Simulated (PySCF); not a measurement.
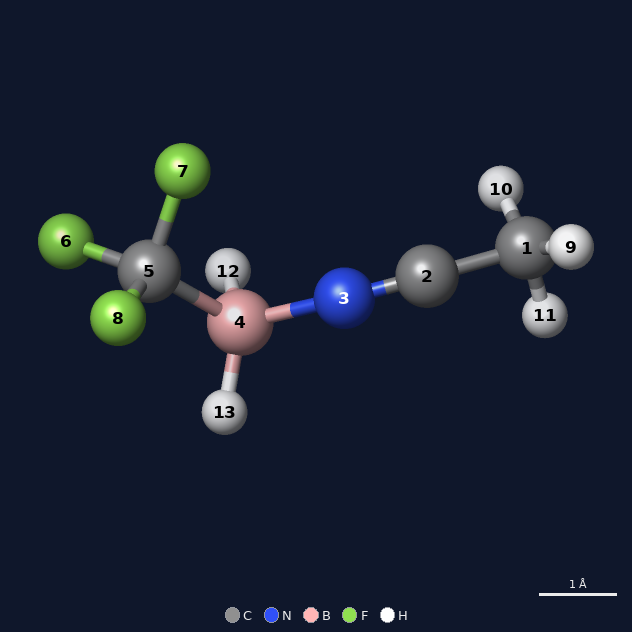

The view is orthographic, and the bar gives the scale. Geometry: a frame of a GFN2-xTB molecular-dynamics simulation, not a minimum.

Reconstruct the coordinates (Å) as seen: x to the right, y up, z towards the viewer, origin at the mean of the atomic positions.

```xyz
13
C3H5BF3N
C    2.75   0.36  -0.02
C    1.44  -0.01   0.24
N    0.36  -0.30   0.16
B   -1.01  -0.62  -0.51
C   -2.21   0.06   0.48
F   -3.30   0.45  -0.24
F   -1.77   1.37   0.84
F   -2.61  -0.56   1.60
H    3.34   0.37   0.78
H    2.41   1.14  -0.75
H    2.99  -0.52  -0.58
H   -1.17   0.06  -1.48
H   -1.22  -1.80  -0.53
```

Run time: the PBE0/pcSseg-1 NMR shielding run behind this (13 atoms in its input) needed 35 s of wall time on one thread (processor not recorded).
